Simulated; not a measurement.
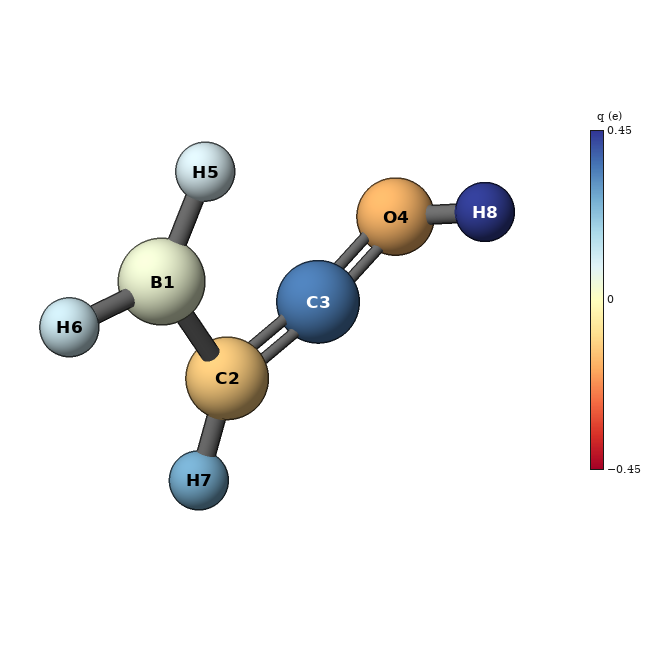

Atoms are coloured by their Mulliken charges. The species has charge +1 and is a spin singlet. The geometry was computed by an optimisation with PBE0-D4/def2-TZVP. No frequency run is at hand to confirm it as a minimum. Method: RKS PBE0-D4/def2-TZVP.

### Which atom carries the highest charge (most positive or least negative)?

H8 (0.43 e).

### And the lowest?

O4 (−0.16 e).

Give the Mulliken charges atom by atom.

| atom | value (e) |
| --- | --- |
| B1 | 0.04 |
| C2 | −0.12 |
| C3 | 0.34 |
| O4 | −0.16 |
| H5 | 0.09 |
| H6 | 0.12 |
| H7 | 0.26 |
| H8 | 0.43 |

Mulliken values depend strongly on the basis set and can even reverse the polarity of a bond.

The PBE0-D4/def2-TZVP relaxation behind this (8 atoms in its input) took 28 s of wall time on 2 threads of Intel Xeon at 2.6 GHz. The host was shared, so the time is rough. The program was a development build.
